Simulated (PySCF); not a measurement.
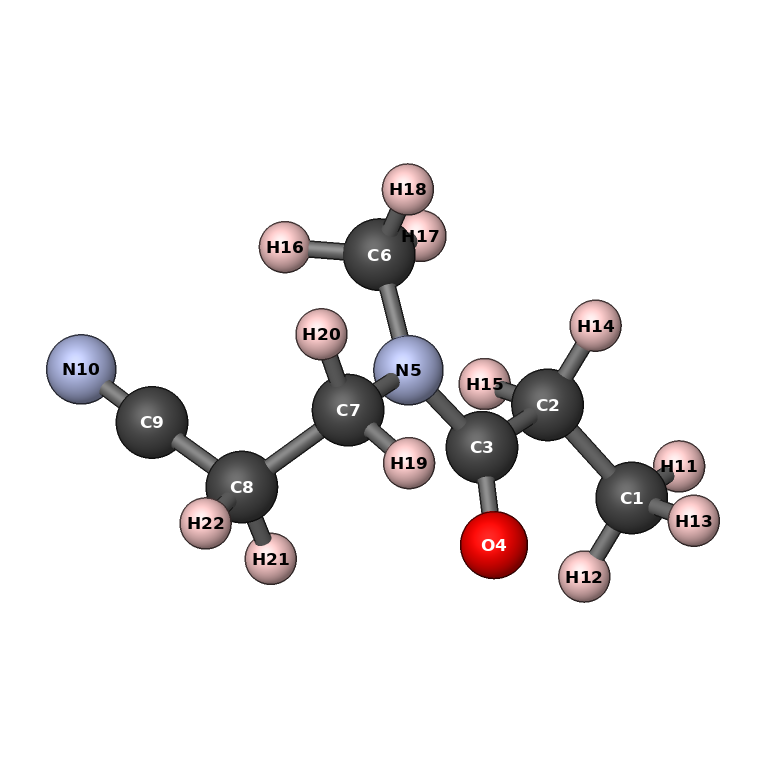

The geometry was computed by an optimisation with GFN2-xTB. No frequency run is at hand to confirm it as a minimum. Method: GIAO PBE0/pcSseg-1 NMR shielding, non-relativistic, gas phase (PySCF 2.14.0). Principal shieldings σ11 ≤ σ22 ≤ σ33, span Ω = σ33 − σ11, skew κ = 3(σiso − σ22)/Ω.

Give the shielding tensors of the O atoms.

```csv
atom,σ11,σ22,σ33,σiso,Ω,κ
O4,−412.0,−190.8,353.3,−83.2,765.3,0.42
```

Shieldings and span in ppm.

Run time: the PBE0/pcSseg-1 NMR shielding run behind this (22 atoms in its input) took 87 s (wall time) on one thread (processor not recorded).
